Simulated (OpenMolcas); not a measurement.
# InH5O (SMILES [OH2+][InH3-]), step by step

Aim: a series of 12 runs (HF/ANO-RCC-MB, CASSCF(4,4)/ANO-RCC-VDZ, CASPT2[IPEA 0](4,4)/ANO-RCC-VDZ, PC-NEVPT2(4,4)/ANO-RCC-VDZ, CASPT2(4,4)/ANO-RCC-VDZ, CASPT2[IPEA 0.1](4,4)/ANO-RCC-VDZ, RASPT2(4,6)/ANO-RCC-VDZ) of H5InO. 

The results are computed with OpenMolcas 26.06.

1 further run of the same task is left out (set aside as unsound or not needed).

**1. The system as given**

The species is InH5O (7 atoms), meant as a singlet with charge 0. As SMILES, `[OH2+][InH3-]`. The shape comes from GFN2-xTB, which is rough for such elements, and wasn't checked as a minimum.

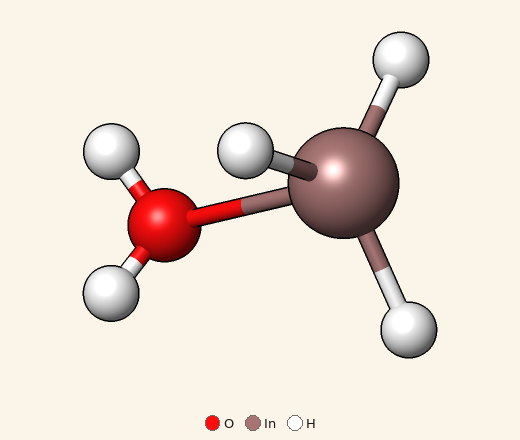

The structure, seen from a chosen angle (oxygen red, indium brown, hydrogen white).

**2. A single-point energy at HF/ANO-RCC-MB (DKH2) (run 1)**

Input file struct.xyz:

```xyz
7

O     -0.097180    -1.330080    -0.034000
In     0.218900     1.058640    -0.166100
H      0.237480    -1.714090     0.784830
H     -1.020570    -1.591320    -0.128460
H     -0.535990     1.244210    -1.672700
H     -0.710690     1.302250     1.245770
H      1.908050     1.030400    -0.029340
```

Input file step1.inp:

```
&GATEWAY
 Coord=struct.xyz
 Basis=ANO-RCC-MB
 Group=NoSym

&SEWARD

&SCF
 PrOrbitals=1 1
```

Launch:

```sh
$ export MOLCAS_MEM=1860
$ pymolcas step1.inp > step1.log
```

The log of the run, shortened:

```text
--- Start Module: gateway ---
[...]
--- Stop Module: gateway /rc=_RC_ALL_IS_WELL_ ---
--- Start Module: seward ---
[...]
      Basis functions           37
--- Stop Module: seward /rc=_RC_ALL_IS_WELL_ ---
[...]
--- Start Module: scf ---
[...]
       Convergence after   8 Iterations
[...]
::    Total SCF energy                              -5954.7529792659
[...]
      Total spin, S                                     0.0000000000
[...]
      Total electronic charge=   62.000000
      Total            charge=   -0.000000
[...]
      Dipole Moment (debye):
      Origin of the operator (angstrom)=    0.1727    0.7403   -0.1429
                   X= -1.3661E+00               Y= -3.2950E+00               Z=  1.4606E+00           Total=  3.8544E+00
      Quadrupole Moment (debye*angstrom):
[...]
--- Stop Module: scf /rc=_RC_ALL_IS_WELL_ ---
[...]
```

Wall time 3.6 s (1 thread of Arm Neoverse V2, shared host); peak memory 0.41 GiB.

**3. The vertical excitations at CASSCF(4,4)/ANO-RCC-VDZ (DKH2, RICD fitting, 4 states averaged) (run 2)**

struct.xyz is that of step 2.

Input file step2.inp:

```
* H5InO CASSCF
>>> EXPORT MOLCAS_PRINT=2

&GATEWAY
  Coord
  struct.xyz
  Basis
  ANO-RCC-MB
  Group
  NoSym

&SEWARD

&RASSCF
  FileOrb
  $CurrDir/step1.ScfOrb
  Alter
  2
  1 29 31
  1 32 35
  Spin
  1
  Nactel
  4 0 0
  Inactive
  29
  Ras2
  4
  CIRoot
  4 4 1
  OrbListing
  Nothing
>>> COPY $Project.RunFile RUNFIL1
>>> COPY $Project.RasOrb INPORB

&GATEWAY
  Coord
  struct.xyz
  Basis
  ANO-RCC-VDZ
  Group
  NoSym
  RICD

&SEWARD
>>> COPY $Project.RunFile RUNFIL2

&EXPBAS

&RASSCF
  FileOrb
  $Project.ExpOrb
  Spin
  1
  Nactel
  4 0 0
  Inactive
  29
  Ras2
  4
  CIRoot
  4 4 1
  OrbListing
  NoCore
```

Launch:

```sh
$ export MOLCAS_MEM=1860
$ pymolcas step2.inp > step2.log
```

The log of the run, shortened:

```text
[...]
      Basis functions           37
[...]
      Number of active orbitals                  4
[...]
      Spin quantum number                      0.0
[...]
      Active orbitals                            4
[...]
      Number of CSFs                            20
[...]
      Number of root(s) required                 4
[...]
      Convergence after 33 iterations
[...]
      Natural orbitals and occupation numbers for root  1
      sym 1:   1.971188   1.999262   0.029091   0.000460
      Natural orbitals and occupation numbers for root  2
      sym 1:   1.014897   1.969888   0.029592   0.985623
      Natural orbitals and occupation numbers for root  3
      sym 1:   1.947223   1.029668   0.040752   0.982356
[...]
::    RASSCF root number  1 Total energy:  -5954.76299362
::    RASSCF root number  2 Total energy:  -5954.50755688
[...]
      Basis functions           50
[...]
      Convergence after 39 iterations
[...]
::    RASSCF root number  1 Total energy:  -5954.83022318
::    RASSCF root number  2 Total energy:  -5954.58816623
::    RASSCF root number  3 Total energy:  -5954.57291680
::    RASSCF root number  4 Total energy:  -5954.52184560
[...]
      Total electronic charge=   62.000000
      Total            charge=   -0.000000
[...]
```

Wall time 15 s (1 thread of Arm Neoverse V2, shared host); peak memory 0.41 GiB.

The roots found:

```tsv
excited state	energy (eV)
1	6.587
2	7.002
3	8.391
```

Run 3 isn't shown in full; the table further down has it.

**4. A structure relaxation at CASSCF(4,4)/ANO-RCC-VDZ (DKH2, RICD fitting) (run 4)**

struct.xyz is that of step 3.

Input file step4.input:

```
&GATEWAY
COORD=struct.xyz
BASIS=ANO-RCC-VDZ
GROUP=NoSym
RICD
>>> COPY $CurrDir/step2.RasOrb $Project.RasOrb
>>> EXPORT MOLCAS_MAXITER=40
>>> Do While
&SEWARD
&RASSCF
FILEORB=$Project.RasOrb
SPIN=1
NACTEL=4 0 0
INACTIVE=29
RAS2=4
ORBLISTING=Nothing
&SLAPAF
>>> EndDo
```

Launch:

```sh
$ export MOLCAS_MEM=1860
$ pymolcas step4.input > step4.log
```

The log of the run:

```text
--- Start Module: gateway ---

                                              &GATEWAY

                       available to each process: 1.9 GB of memory, 1 thread

++    Symmetry information:
      ---------------------

                    Character Table for C1

                             E
                    a        1  x, y, xy, Rz, z, xz, Ry, yz, Rx, I
--

++    Basis set information:
      ----------------------

      Basis set label: O.ANO-RCC...3S2P.

      Electronic valence basis set:
      ------------------
      Associated Effective Charge   8.000000 au
      Associated Actual Charge      8.000000 au
      Nuclear Model: Point charge

      Shell  nPrim  nBasis  Cartesian Spherical Contaminant
         s      14       3        X
         p       9       2        X

      Basis set label: IN.ANO-RCC...6S5P2D.

      Electronic valence basis set:
      ------------------
      Associated Effective Charge  49.000000 au
      Associated Actual Charge     49.000000 au
      Nuclear Model: Point charge

      Shell  nPrim  nBasis  Cartesian Spherical Contaminant
         s      22       6        X
         p      19       5        X
         d      13       2                 X

      Basis set label: H.ANO-RCC...2S.

      Electronic valence basis set:
      ------------------
      Associated Effective Charge   1.000000 au
      Associated Actual Charge      1.000000 au
      Nuclear Model: Point charge

      Shell  nPrim  nBasis  Cartesian Spherical Contaminant
         s       8       2        X
--

++    Molecular structure info:
      -------------------------

                    ************************************************
                    **** Cartesian Coordinates / bohr, angstrom ****
                    ************************************************

     Center  Label                x              y              z                     x              y              z
        1      O1              -0.183644      -2.513487      -0.064251             -0.097180      -1.330080      -0.034000
        2      IN2              0.413661       2.000540      -0.313884              0.218900       1.058640      -0.166100
        3      H3               0.448772      -3.239161       1.483114              0.237480      -1.714090       0.784830
        4      H4              -1.928598      -3.007159      -0.242754             -1.020570      -1.591320      -0.128460
        5      H5              -1.012874       2.351216      -3.160945             -0.535990       1.244210      -1.672700
        6      H6              -1.343009       2.460896       2.354164             -0.710690       1.302250       1.245770
        7      H7               3.605692       1.947174      -0.055445              1.908050       1.030400      -0.029340

                    ***************************************
                    *    InterNuclear Distances / bohr    *
                    ***************************************

               1 O1            2 IN2           3 H3            4 H4            5 H5            6 H6
    1 O1       0.000000
    2 IN2      4.560211        0.000000
    3 H3       1.822331        5.539394        0.000000
    4 H4       1.822208        5.528859        2.946919        0.000000
    5 H5       5.826017        3.203707        7.413232        6.169811        0.000000
    6 H6       5.651313        3.227429        6.038200        6.081655        5.526070        0.000000
    7 H7       5.852917        3.202921        6.263495        7.430267        5.580191        5.528089

               7 H7
    7 H7       0.000000

                    *******************************************
                    *    InterNuclear Distances / angstrom    *
                    *******************************************

               1 O1            2 IN2           3 H3            4 H4            5 H5            6 H6
    1 O1       0.000000
    2 IN2      2.413160        0.000000
    3 H3       0.964336        2.931321        0.000000
    4 H4       0.964271        2.925746        1.559442        0.000000
    5 H5       3.082995        1.695328        3.922913        3.264923        0.000000
    6 H6       2.990546        1.707882        3.195278        3.218273        2.924270        0.000000
    7 H7       3.097230        1.694913        3.314499        3.931928        2.952910        2.925339

               7 H7
    7 H7       0.000000

                    **************************************
                    *    Valence Bond Angles / degree    *
                    **************************************
                          Atom centers                 Phi
                      3 H3       1 O1       4 H4       107.92
                      1 O1       3 H3       4 H4        36.04
                      1 O1       4 H4       3 H3        36.04
--

            Nuclear Potential Energy            164.18244325 au

--- Stop Module: gateway /rc=_RC_ALL_IS_WELL_ ---
--- Module gateway spent 3 seconds ---

>>> COPY step2.RasOrb step4.RasOrb

>>> EXPORT MOLCAS_MAXITER = 40

--- Start Module: seward ---

                                              &SEWARD

                       available to each process: 1.9 GB of memory, 1 thread

[... 135 lines left out ...]
      Convergence after 23 iterations
[... 11 lines left out ...]
      energy=   -5954.865020
[... 11 lines left out ...]
      *                                                    Final results                                                     *
[... 16 lines left out ...]
      Final state energy(ies):
[... 32 lines left out ...]
      Dipole Moment (debye):
[... 153 lines left out ...]
 Convergence test a la Schlegel.
[... 2 lines left out ...]
 Convergence criterion on energy change <=: 0.0E+00
[... 39 lines left out ...]
       +  Value      Threshold Converged? +  Value      Threshold Converged? +
[... 113 lines left out ...]
       +  Value      Threshold Converged? +  Value      Threshold Converged? +
[... 73 lines left out ...]
       +  Value      Threshold Converged? +  Value      Threshold Converged? +
[... 74 lines left out ...]
       +  Value      Threshold Converged? +  Value      Threshold Converged? +
[... 75 lines left out ...]
       +  Value      Threshold Converged? +  Value      Threshold Converged? +
[... 76 lines left out ...]
       +  Value      Threshold Converged? +  Value      Threshold Converged? +
[... 77 lines left out ...]
       +  Value      Threshold Converged? +  Value      Threshold Converged? +
[... 75 lines left out ...]
       +  Value      Threshold Converged? +  Value      Threshold Converged? +
[... 75 lines left out ...]
       +  Value      Threshold Converged? +  Value      Threshold Converged? +
[... 75 lines left out ...]
       +  Value      Threshold Converged? +  Value      Threshold Converged? +
[... 75 lines left out ...]
       +  Value      Threshold Converged? +  Value      Threshold Converged? +
[... 75 lines left out ...]
       +  Value      Threshold Converged? +  Value      Threshold Converged? +
[... 75 lines left out ...]
       +  Value      Threshold Converged? +  Value      Threshold Converged? +
[... 75 lines left out ...]
       +  Value      Threshold Converged? +  Value      Threshold Converged? +
[... 75 lines left out ...]
       +  Value      Threshold Converged? +  Value      Threshold Converged? +
[... 75 lines left out ...]
       +  Value      Threshold Converged? +  Value      Threshold Converged? +
[... 75 lines left out ...]
       +  Value      Threshold Converged? +  Value      Threshold Converged? +
[... 75 lines left out ...]
       +  Value      Threshold Converged? +  Value      Threshold Converged? +
[... 75 lines left out ...]
       +  Value      Threshold Converged? +  Value      Threshold Converged? +
[... 75 lines left out ...]
       +  Value      Threshold Converged? +  Value      Threshold Converged? +
[... 75 lines left out ...]
       +  Value      Threshold Converged? +  Value      Threshold Converged? +
[... 75 lines left out ...]
       +  Value      Threshold Converged? +  Value      Threshold Converged? +
[... 75 lines left out ...]
       +  Value      Threshold Converged? +  Value      Threshold Converged? +
[... 75 lines left out ...]
       +  Value      Threshold Converged? +  Value      Threshold Converged? +
[... 75 lines left out ...]
       +  Value      Threshold Converged? +  Value      Threshold Converged? +
[... 75 lines left out ...]
       +  Value      Threshold Converged? +  Value      Threshold Converged? +
[... 75 lines left out ...]
       +  Value      Threshold Converged? +  Value      Threshold Converged? +
[... 75 lines left out ...]
       +  Value      Threshold Converged? +  Value      Threshold Converged? +
[... 75 lines left out ...]
       +  Value      Threshold Converged? +  Value      Threshold Converged? +
[... 75 lines left out ...]
       +  Value      Threshold Converged? +  Value      Threshold Converged? +
[... 75 lines left out ...]
       +  Value      Threshold Converged? +  Value      Threshold Converged? +
[... 75 lines left out ...]
       +  Value      Threshold Converged? +  Value      Threshold Converged? +
[... 17 lines left out ...]
  NOTE: on convergence the final predicted structure will be printed here.
[... 122 lines left out ...]
      Nuclear repulsion energy =  161.42680413
[... 70 lines left out ...]
                                         RASSCF iterations: Energy and convergence statistics
                                         ----------------------------------------------------

          iter iter root      energy       change     param      element    value   shift minimum  type update hh:mm:ss
 Nr of preliminary CI iterations:   1
      Total energies have been shifted. Add                -5000.00 au
        1   1    5    1  -954.87306087    0.00E+00   3.03E-05   27  41 1 -8.34E-05   0.10   0.00    SX    NO    0:00:00
        2   1    4    1  -954.87306089   -1.94E-08*  1.70E-05   27  41 1 -2.59E-05   0.10   0.00    SX    NO    0:00:00
        3   1    4    1  -954.87306089   -2.69E-09   1.88E-05   27  41 1 -9.72E-06   0.10   0.00    SX    NO    0:00:00
        4   1    4    1  -954.87306089   -4.69E-10  -1.51E-05   31  35 1 -3.53E-06   0.10   0.00    SX    NO    0:00:00
      Convergence after  4 iterations
        5   1    4    1  -954.87306089   -1.38E-10  -1.51E-05   31  35 1 -2.36E-06   0.10   0.00    SX    NO    0:00:00

      ************************************************************************************************************************
                                                      Wave function printout:
                       occupation of active orbitals, and spin coupling of open shells (u,d: Spin up or down)
      ************************************************************************************************************************

      Note: transformation to natural orbitals
      has been made, which may change the order of the CSFs.

      printout of CI-coefficients larger than  0.05 for root  1
      energy=   -5954.873061
      conf/sym  1111     Coeff  Weight
             1  2200  -0.98393 0.96812
             6  2020   0.05871 0.00345
             8  2002   0.09143 0.00836
            10  udud   0.11682 0.01365
            14  0202   0.06994 0.00489

      Natural orbitals and occupation numbers for root  1
      sym 1:   1.973558   1.962222   0.023541   0.040679

      ************************************************************************************************************************
      *                                                    Final results                                                     *
      ************************************************************************************************************************

++    Final optimization conditions:
      ------------------------------

      Average CI energy                           -5954.87306089
      RASSCF energy for state  1                  -5954.87306089
      Super-CI energy                                -0.00000000
      RASSCF energy change                           -0.00000000
      Max change in MO coefficients              -2.625E-05
      Max non-diagonal density matrix element    -1.506E-05
      Maximum BLB matrix element                 -2.359E-06
      (orbital pair  31,  35 in symmetry   1)
      Norm of electronic gradient            5.856E-06
--

      Final state energy(ies):
      ------------------------

::    RASSCF root number  1 Total energy:  -5954.87306089
      Von Neumann Entropy (Root   1) =  0.23567

      Mulliken population analysis for root number:  1
      -----------------------------------------------

++    Molecular charges:
      ------------------

      Mulliken charges per centre
      ---------------------------

                O1      IN2     H3      H4      H5      H6      H7
      Total    8.7661 48.3709  0.5833  0.5789  1.2702  1.2098  1.2208

      N-E     -0.7661  0.6291  0.4167  0.4211 -0.2702 -0.2098 -0.2208

      Total electronic charge=   62.000000

      Total            charge=   -0.000000
--

      Expectation values of various properties for root number:  1
      -----------------------------------------------------------

++    Molecular properties:
      ---------------------

      Charge (e):
                      =   -0.0000
      Dipole Moment (debye):
      Origin of the operator (angstrom)=    0.1300    0.7824   -0.0737
                   X= -6.3536E-01               Y= -4.5487E+00               Z=  5.6071E-01           Total=  4.6270E+00
      Quadrupole Moment (debye*angstrom):
      Origin of the operator (angstrom)=    0.1300    0.7824   -0.0737
                  XX= -3.8824E+01              XY=  3.3091E+00              XZ=  1.2666E+00              YY= -2.0578E+01
                  YZ= -2.3751E+00              ZZ= -4.0348E+01
      In traceless form (debye*angstrom)
                  XX= -8.3611E+00              XY=  4.9637E+00              XZ=  1.8999E+00              YY=  1.9008E+01
                  YZ= -3.5627E+00              ZZ= -1.0647E+01
--

      LoProp population analysis for root number:  1
      -----------------------------------------------

++    LoProp analysis:
      ----------------

++    Static properties:
      ------------------

      LoProp Charges per center

                   O1       IN2      H3       H4       H5       H6       H7
      Nuclear      8.0000  49.0000   1.0000   1.0000   1.0000   1.0000   1.0000
      Electronic  -8.5975 -48.7321  -0.6431  -0.6422  -1.1416  -1.1206  -1.1230

      Total       -0.5975   0.2679   0.3569   0.3578  -0.1416  -0.1206  -0.1230
--

      Natural Bond Order analysis for root number:  1

++    Natural Bond Order analysis
      ---------------------------
      Based on LoProp computed density
      -------------------------------------------------------------------------------------
      Atom A       Atom B       Bond Order
      -------------------------------------------------------------------------------------
      NBO located      0.999 non-bonded electrons on atom O1
      NBO located      1.007 non-bonded electrons on atom IN2
      NBO located      1.005 non-bonded electrons on atom IN2
      NBO located      1.004 non-bonded electrons on atom IN2
      NBO located      0.996 non-bonded electrons on atom IN2
      NBO located      0.996 non-bonded electrons on atom IN2
      NBO located      0.996 non-bonded electrons on atom IN2
      NBO located      0.998 non-bonded electrons on atom IN2
      NBO located      0.999 non-bonded electrons on atom IN2
      NBO located      0.999 non-bonded electrons on atom IN2
      NBO located      1.000 non-bonded electrons on atom IN2
      NBO located      1.000 non-bonded electrons on atom IN2
      NBO located      1.000 non-bonded electrons on atom IN2
      NBO located      1.000 non-bonded electrons on atom IN2
      NBO located      1.000 non-bonded electrons on atom IN2
      NBO located      1.000 non-bonded electrons on atom IN2
      NBO located      1.000 non-bonded electrons on atom IN2
      NBO located      1.000 non-bonded electrons on atom IN2
      NBO located      1.000 non-bonded electrons on atom IN2
      NBO located      1.000 non-bonded electrons on atom IN2
      NBO located      1.000 non-bonded electrons on atom IN2
      NBO located      1.000 non-bonded electrons on atom IN2
      NBO located      1.000 non-bonded electrons on atom IN2
      NBO located      1.000 non-bonded electrons on atom IN2
      The remaining    8.390 electrons are to be considered as diffuse
--

--

      Average orbitals are written to the RASORB file
      Natural orbitals for root   1 are written to the RASORB.1 file
      Spin density orbitals for root   1 are written to the SPDORB.1 file

--- Stop Module: last_energy /rc=_RC_ALL_IS_WELL_ ---
--- Module last_energy spent 2 seconds ---

>>> END DO

.##################.
.# Happy landing! #.
.##################.

    Timing: Wall=119.85 User=104.56 System=14.78
```

It took 2 min on 1 thread of Arm Neoverse V2, shared host; peak memory 0.33 GiB.

Steps, from the record of the run:

```tsv
step	energy from the first frame kept (eV)	largest force (eV/Å)
0	0.0000	0.9782
2	-0.0987	0.7813
4	-0.1074	0.6337
6	-0.1219	0.6445
8	-0.1449	0.6758
10	-0.1768	0.2929
12	-0.1914	0.2913
14	-0.2017	0.2031
16	-0.2142	0.1316
18	-0.2174	0.1081
20	-0.2183	0.0307
22	-0.2185	0.0234
24	-0.2187	0.0109
26	-0.2187	0.0133
28	-0.2188	0.0082
30	-0.2188	0.0119
31	-0.2188	0.0123
```

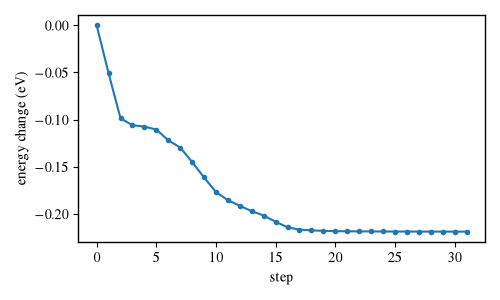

Energy along the run.

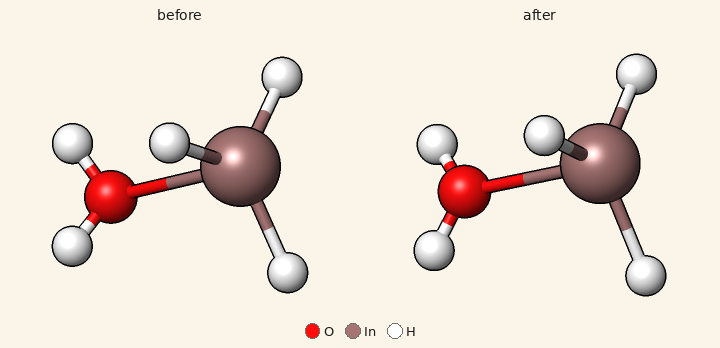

Before and after, at one scale.

After the run. Bond lengths: O1–In2 2.415 Å, O1–H3 0.968 Å, O1–H4 0.968 Å, In2–H5 1.748 Å, In2–H6 1.776 Å, In2–H7 1.777 Å. Angles: O1–In2–H5 92.5°, O1–In2–H6 97.9°, O1–In2–H7 94.6°, In2–O1–H3 124.6°, In2–O1–H4 122.2°, H5–In2–H6 118.6°, H5–In2–H7 119.6°, H6–In2–H7 119.5°, H3–O1–H4 113.1°.

Runs 5 to 11 aren't shown in full; the table further down has their settings and results.

[end of part 1 of 2]
